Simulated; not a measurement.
The uranium ion U⁷³⁺ in the configuration [Ne] 3s2 3p4 3d1 4s2 (high spin). Level of theory: non-relativistic Kohn-Sham, BLYP, spin-polarised, spherical densities, point nucleus. Computed with the in-house radial solver.

Wanted: the electron density ρ(r) on a logarithmic scale.

The density falls from 510000 electrons/bohr³ at the inner end (r = 0.00055 bohr) to 0.001 at r = 0.702 bohr, a common measure of the size of an atom or ion. The highest occupied orbital, 4s down (⟨r⟩ = 0.295 bohr, −5119 eV), is also the most diffuse and sets the fall-off far out: over the last part drawn ln ρ falls by 31 per bohr, against 2√(−2ε) = 39 for the pure exponential. At the nucleus d ln ρ/dr is −180 per bohr, near the cusp value −2Z = −184. The steps in the slope mark the shells; the radial density has its minima at 0.022 and 0.10 bohr.

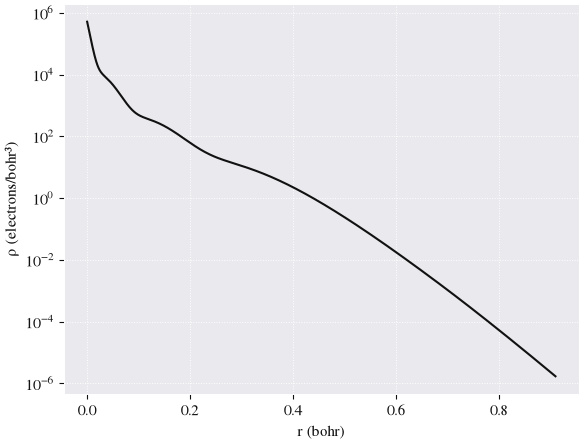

Time and hardware: the run behind this took 0.1 s of wall time on one thread (processor not recorded).
